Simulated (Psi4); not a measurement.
# Property calculation, with input and output: HO2 (charge −1)

The run: property calculation of HO2 (hydroperoxide(1-)), charge −1. Method and program: MN15/3-21G, RKS (Psi4 1.11).

The geometry comes from this level: PBE0-D4/def2-TZVPD.

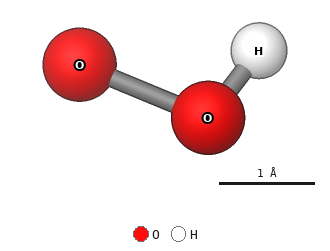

Figure 1. The structure as given in the input (ball-and-stick view, seen at a tilt). Bond lengths as drawn: H–O 0.96 Å and O–O 1.48 Å.

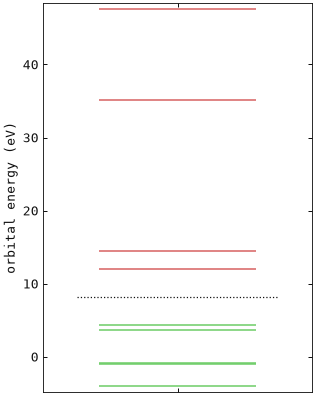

Figure 2. Orbital energies near the frontier; the dotted line parts filled from empty levels, and levels within 0.02 eV of each other stand side by side. Highest filled 4.31 eV, lowest empty 11.98 eV, 7.67 eV apart.

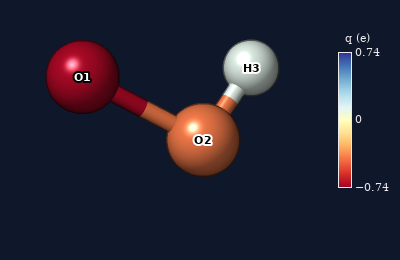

Figure 3. Löwdin charges, as the colour of each atom (ball-and-stick view, seen at a tilt; atoms are numbered from 1 in the order of the input). By element: O −0.71 to −0.41 and H +0.12 e.

The input that produced these results follows, with the program's output.

**Input file (job.py)**
```python
import psi4

psi4.set_memory(1600000000)
psi4.set_num_threads(1)
psi4.core.set_output_file('output.dat', False)

m = psi4.geometry("""
-1 1
O     -0.357760     1.025590    -0.080830
O     -0.242260    -0.445880    -0.180750
H      0.600030    -0.579720     0.261570
symmetry c1
""")

psi4.set_options({
    'puream': True,
    'scf_type': 'pk',
    'dft_radial_points': 99,
    'dft_spherical_points': 590,
})

energy_value, wavefunction = psi4.energy('mn15/3-21G', molecule=m, return_wfn=True)
psi4.oeprop(wavefunction, 'DIPOLE', 'QUADRUPOLE', 'MULLIKEN_CHARGES', 'LOWDIN_CHARGES')
print(f'total energy {energy_value:.8f} hartree = {energy_value * 27.211386:.5f} eV')
for k, v in sorted(psi4.core.scalar_variables().items()):
    print(f'{k:45s} {v:18.10f}')
```

Launch command:
```bash
python job.py
```

**Log**
```
=> Loading Basis Set <=

    Name: 3-21G
    Role: ORBITAL
    Keyword: BASIS

         ---------------------------------------------------------
                                   SCF
                              RKS Reference
                        1 Threads,   1525 MiB Core
         ---------------------------------------------------------

  ==> Geometry <==

    Molecular point group: c1
    Full point group: Cs

    Geometry (in Angstrom), charge = -1, multiplicity = 1:

       Center              X                  Y                   Z               Mass
    ------------   -----------------  -----------------  -----------------  -----------------
         O           -0.056803684599     0.765880662950     0.000000000000    15.994914619570
         O           -0.002949643816    -0.712513046314    -0.000000000000    15.994914619570
         H            0.948328683711    -0.846982803800     0.000000000000     1.007825032230

  Running in c1 symmetry.

  Rotational constants: A =     20.22339  B =      0.91867  C =      0.87876 [cm^-1]
  Rotational constants: A = 606281.97826  B =  27541.18019  C =  26344.44795 [MHz]
  Nuclear repulsion =   29.527067200135445

  Charge       = -1
  Multiplicity = 1
  Electrons    = 18
  Nalpha       = 9
  Nbeta        = 9

  ==> Algorithm <==

  SCF Algorithm Type is PK.
  DIIS enabled.
  MOM disabled.
  Fractional occupation disabled.
  Guess Type is SAD.
  Energy threshold   = 1.00e-06
  Density threshold  = 1.00e-06
  Integral threshold = 1.00e-12

  ==> Primary Basis <==

  Basis Set: 3-21G
    Blend: 3-21G
    Number of shells: 12
    Number of basis functions: 20
    Number of Cartesian functions: 20
    Spherical Harmonics?: true
    Max angular momentum: 1

  ==> DFT Potential <==

   => LibXC <=

    Version 7.1.2

   => Composite Functional: MN15 <=

   MN15 Hybrid Meta-GGA Exchange-Correlation Functional

    Deriv               =              1
    GGA                 =           TRUE
    Meta                =           TRUE

    Exchange Hybrid     =           TRUE
    MP2 Hybrid          =          FALSE

   => Exchange Functionals <=

    1.0000   XC_HYB_MGGA_X_MN15

   => Exact (HF) Exchange <=

    0.4400               HF

   => Correlation Functionals <=

    1.0000   XC_MGGA_C_MN15

   => LibXC Density Thresholds  <==

    XC_MGGA_C_MN15:  1.00E-15
    XC_HYB_MGGA_X_MN15:  1.00E-15

   => Molecular Quadrature <=

    Radial Scheme          =       TREUTLER
    Pruning Scheme         =           NONE
    Nuclear Scheme         =       TREUTLER

    Blocking Scheme        =         OCTREE
    BS radius alpha        =              1
    Pruning alpha          =              1
    Radial Points          =             99
    Spherical Points       =            590
    Total Points           =         166690
    Total Blocks           =           1290
    Max Points             =            256
    Max Functions          =             20
    Weights Tolerance      =       1.00E-15

  ==> Integral Setup <==

  Using in-core PK algorithm.
   Calculation information:
      Number of atoms:                   3
      Number of AO shells:              12
      Number of primitives:             21
      Number of atomic orbitals:        20
      Number of basis functions:        20

      Integral cutoff                 1.00e-12
      Number of threads:                 1

  Performing in-core PK
  Using 44310 doubles for integral storage.
  We computed 3003 shell quartets total.
  Whereas there are 3081 unique shell quartets.

  ==> DiskJK: Disk-Based J/K Matrices <==

    J tasked:                  Yes
    K tasked:                  Yes
    wK tasked:                  No
    Memory [MiB]:              924
    Schwarz Cutoff:          1E-12

  Cached 100.0% of DFT collocation blocks in 0.215 [GiB].

  Minimum eigenvalue in the overlap matrix is 8.7234368370E-02.
  Reciprocal condition number of the overlap matrix is 3.0224205299E-02.
    Using symmetric orthogonalization.

  ==> Pre-Iterations <==

  SCF Guess: Superposition of Atomic Densities via on-the-fly atomic UHF (no occupation information).

   -------------------------
    Irrep   Nso     Nmo
   -------------------------
     A         20      20
   -------------------------
    Total      20      20
   -------------------------

  ==> Iterations <==

                        Total Energy        Delta E     RMS |[F,P]|

   @RKS iter SAD:  -149.07444440336883   -1.49074e+02   0.00000e+00
   @RKS iter   1:  -149.56809228153566   -4.93648e-01   3.12941e-02 ADIIS/DIIS
   @RKS iter   2:  -149.63413579617497   -6.60435e-02   2.48109e-02 ADIIS/DIIS
   @RKS iter   3:  -149.70885656610233   -7.47208e-02   2.60908e-03 ADIIS/DIIS
   @RKS iter   4:  -149.70948023856411   -6.23672e-04   1.48536e-03 ADIIS/DIIS
   @RKS iter   5:  -149.70978328839547   -3.03050e-04   1.27333e-04 ADIIS/DIIS
   @RKS iter   6:  -149.70978627315398   -2.98476e-06   7.78352e-06 DIIS
   @RKS iter   7:  -149.70978632642550   -5.32715e-08   2.05253e-06 DIIS
   @RKS iter   8:  -149.70978633062646   -4.20096e-09   4.78479e-07 DIIS
  Energy and wave function converged.

  ==> Post-Iterations <==

   Electrons on quadrature grid:
      Ntotal   =   17.9999999544 ; deviation = -4.563e-08

    Orbital Energies [Eh]
    ---------------------

    Doubly Occupied:

       1A    -18.312207     2A    -18.184838     3A     -0.721228
       4A     -0.441093     5A     -0.148949     6A     -0.037051
       7A     -0.029040     8A      0.136250     9A      0.158290

    Virtual:

      10A      0.440120    11A      0.533629    12A      1.293049
      13A      1.747626    14A      1.795666    15A      1.869492
      16A      1.947411    17A      1.998613    18A      2.042348
      19A      2.793120    20A      3.301553

    Final Occupation by Irrep:
              A
    DOCC [     9 ]
    NA   [     9 ]
    NB   [     9 ]

  @RKS Final Energy:  -149.70978633062646

   => Energetics <=

    Nuclear Repulsion Energy =             29.5270672001354448
    One-Electron Energy =                -272.7307996497750082
    Two-Electron Energy =                 103.5176370553333243
    DFT Exchange-Correlation Energy =     -10.0236909363202162
    Empirical Dispersion Energy =           0.0000000000000000
    VV10 Nonlocal Energy =                  0.0000000000000000
    Total Energy =                       -149.7097863306264571

Computation Completed

Properties will be evaluated at   0.000000,   0.000000,   0.000000 [a0]

Properties computed using the SCF density matrix

 Multipole Moments:

 ------------------------------------------------------------------------------------
     Multipole            Electronic (a.u.)      Nuclear  (a.u.)        Total (a.u.)
 ------------------------------------------------------------------------------------

 L = 1.  Multiply by 2.5417464519 to convert [e a0] to [Debye]
 Dipole X            :         -0.2678616            0.8887421            0.6208805
 Dipole Y            :          0.1397947           -0.7937641           -0.6539693
 Dipole Z            :         -0.0000000            0.0000000           -0.0000000
 Magnitude           :                                                    0.9017586

 ------------------------------------------------------------------------------------

	total time  =          5 seconds =       0.08 minutes

Properties will be evaluated at   0.000000,   0.000000,   0.000000 [a0]
OEProp: No title given, name of density matrix used for the following properties is 'SCF density'

 Multipole Moments:

 ------------------------------------------------------------------------------------
     Multipole            Electronic (a.u.)      Nuclear  (a.u.)        Total (a.u.)
 ------------------------------------------------------------------------------------

 L = 1.  Multiply by 2.5417464519 to convert [e a0] to [Debye]
 Dipole X            :         -0.2678616            0.8887421            0.6208805
 Dipole Y            :          0.1397947           -0.7937641           -0.6539693
 Dipole Z            :         -0.0000000            0.0000000           -0.0000000
 Magnitude           :                                                    0.9017586

 L = 2.  Multiply by 1.3450342976 to convert [e a0^2] to [Debye ang]
 Quadrupole XX       :        -11.3465940            3.3039855           -8.0426085
 Quadrupole XY       :          3.2621531           -4.0511715           -0.7890184
 Quadrupole XZ       :          0.0000000            0.0000000            0.0000000
 Quadrupole YY       :        -44.9248477           33.8228553          -11.1019924
 Quadrupole YZ       :          0.0000000            0.0000000            0.0000000
 Quadrupole ZZ       :         -9.1777914            0.0000000           -9.1777914
 Traceless XX        :         10.4698170           -9.0716281            1.3981889
 Traceless YY        :        -23.1084367           21.4472417           -1.6611950
 Traceless ZZ        :         12.6386196          -12.3756136            0.2630060

 ------------------------------------------------------------------------------------
  Mulliken Charges: (a.u.)
   Center  Symbol    Alpha    Beta     Spin     Total
       1     O     4.33771  4.33771  0.00000 -0.67541
       2     O     4.27522  4.27522  0.00000 -0.55043
       3     H     0.38708  0.38708  0.00000  0.22584

   Total alpha =  9.00000, Total beta =  9.00000, Total charge = -1.00000

  Lowdin Charges: (a.u.)
   Center  Symbol    Alpha    Beta     Spin     Total
       1     O     4.35401  4.35401  0.00000 -0.70802
       2     O     4.20439  4.20439  0.00000 -0.40878
       3     H     0.44160  0.44160  0.00000  0.11680

  Total alpha =  9.00000, Total beta =  9.00000, Total charge = -1.00000
```

**Standard output**
```
total energy -149.70978633 hartree = -4073.81078 eV
CURRENT ENERGY                                   -149.7097863306
CURRENT REFERENCE ENERGY                         -149.7097863306
DD SOLVATION ENERGY                                 0.0000000000
DFT FUNCTIONAL TOTAL ENERGY                      -149.7097863306
DFT TOTAL ENERGY                                 -149.7097863306
DFT VV10 ENERGY                                     0.0000000000
DFT XC ENERGY                                     -10.0236909363
GRID ELECTRONS ALPHA                                8.9999999772
GRID ELECTRONS BETA                                 8.9999999772
GRID ELECTRONS TOTAL                               17.9999999544
NUCLEAR REPULSION ENERGY                           29.5270672001
ONE-ELECTRON ENERGY                              -272.7307996498
PCM POLARIZATION ENERGY                             0.0000000000
PE ENERGY                                           0.0000000000
SCF ITERATION ENERGY                             -149.7097863306
SCF ITERATIONS                                      8.0000000000
SCF TOTAL ENERGY                                 -149.7097863306
TWO-ELECTRON ENERGY                               103.5176370553
XC GRID RADIAL POINTS                              99.0000000000
XC GRID SPHERICAL POINTS                          590.0000000000
XC GRID TOTAL POINTS                           166690.0000000000
```

**Key numbers**

- outcome: converged
- total energy: −149.709786 hartree
- basis functions: 20
- HOMO: 4.31 eV
- LUMO: 11.98 eV
- hardware: 1 thread of AMD EPYC (Zen 3), 192 GiB of memory available, shared host
- wall time: 6.9 s
- peak memory: 0.42 GiB

**Notes**

Also noted for this run: unbound anion.
